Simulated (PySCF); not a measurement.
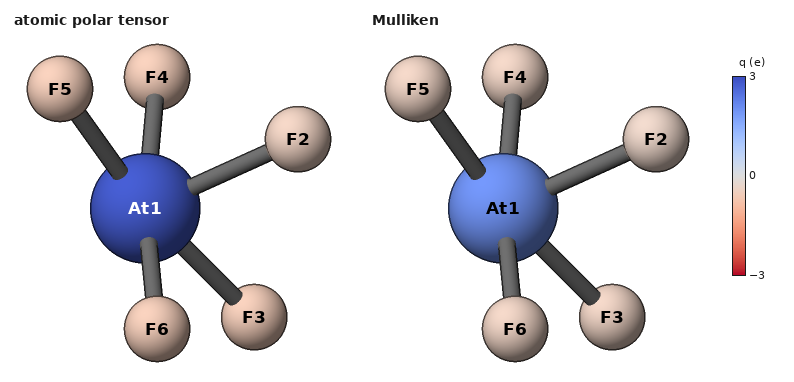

Atomic charges of one calculation by 2 schemes, on one colour scale. Computed geometry: B3LYP/def2-SVP with core potentials optimisation. Level of theory: B3LYP/def2-SVP, core potentials on At (PySCF 2.14.0).

> Which scheme gives the most polar picture (largest mean size of the charges)?

The atomic polar tensor charges are the largest in size here.

List the charges (e), one line for each set of equivalent atoms.

| atom | atomic polar tensor | Mulliken |
| --- | --- | --- |
| At1 | 2.78 | 1.99 |
| F2 | −0.44 | −0.35 |
| F3, F4, F5… | −0.58 | −0.41 |

Time and hardware: the PySCF run behind this (6 atoms in its input) took 66 s of wall time on 4 threads (processor not recorded).
